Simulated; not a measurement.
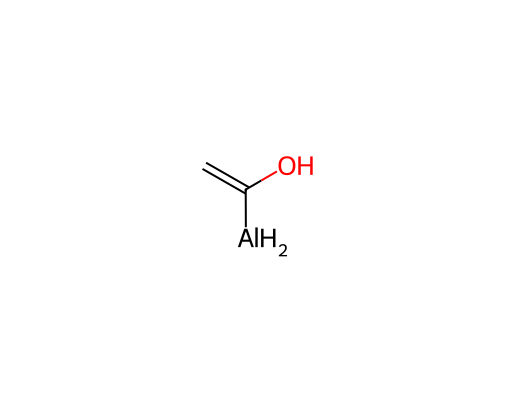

A structural formula.

**Write the SMILES.**

C=[C](O)[AlH2]

**What is the molecular formula?**

C2H5AlO.

**An optimisation with PBE0-D4/def2-TZVP gave a structure of which point group?**

Cs.

The parts below concern this one geometry. Atoms keep their numbers from picture to picture. Computed geometry: PBE0-D4/def2-TZVP optimisation. No frequency run is at hand to confirm it as a minimum.

### Charges

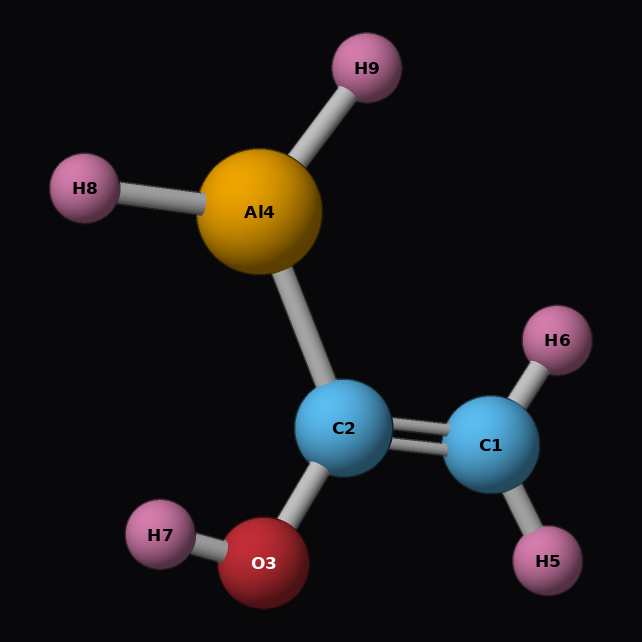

The questions are on Mulliken charges. No frequency run is at hand to confirm it as a minimum. Level of theory: RKS PBE0-D4/def2-TZVP.

List the Mulliken charges.

| atom | value (e) |
| --- | --- |
| C1 | −0.33 |
| C2 | 0.00 |
| O3 | −0.38 |
| Al4 | 0.30 |
| H5 | 0.12 |
| H6 | 0.15 |
| H7 | 0.33 |
| H8 | −0.10 |
| H9 | −0.09 |

### Dipole moment

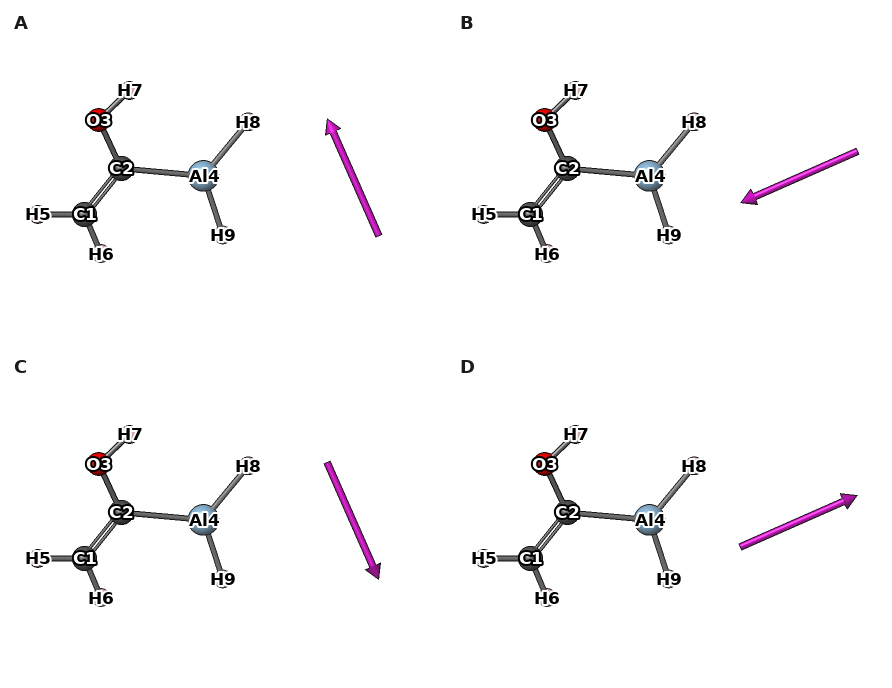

The same molecule four times, each with an arrow. No frequency run is at hand to confirm it as a minimum. Properties computed with RKS PBE0-D4/def2-TZVP.

**Which arrow points along the dipole moment, from the negative to the positive end?**

D. The dipole moment is 1.05 D; it points from the side of H5 to the side of H8 (the outermost atoms at the two ends).

### Electronic properties

No frequency run is at hand to confirm it as a minimum. Level of theory: RKS PBE0-D4/def2-TZVPP.

**Estimate the HOMO energy (Kohn–Sham orbital).**

−6.90 eV.

**Estimate the HOMO–LUMO gap.**

5.14 eV.

**Estimate the dispersion correction.**

−12.5 kJ/mol.

Mulliken values depend strongly on the basis set and can even reverse the polarity of a bond.

Wall times with 9 atoms in the input: PBE0-D4/def2-TZVPP, 3.6 s; PBE0-D4/def2-TZVP relaxation, 32 s. They ran on 2 threads of Arm Neoverse V1. Launch command: `dft run in.yaml --threads 2 --pin off --events-out ev --progress --plain --max-ram 4352MiB`. Each time covers all that its run computed. The hosts were shared, so the times are rough. The program was a development build.
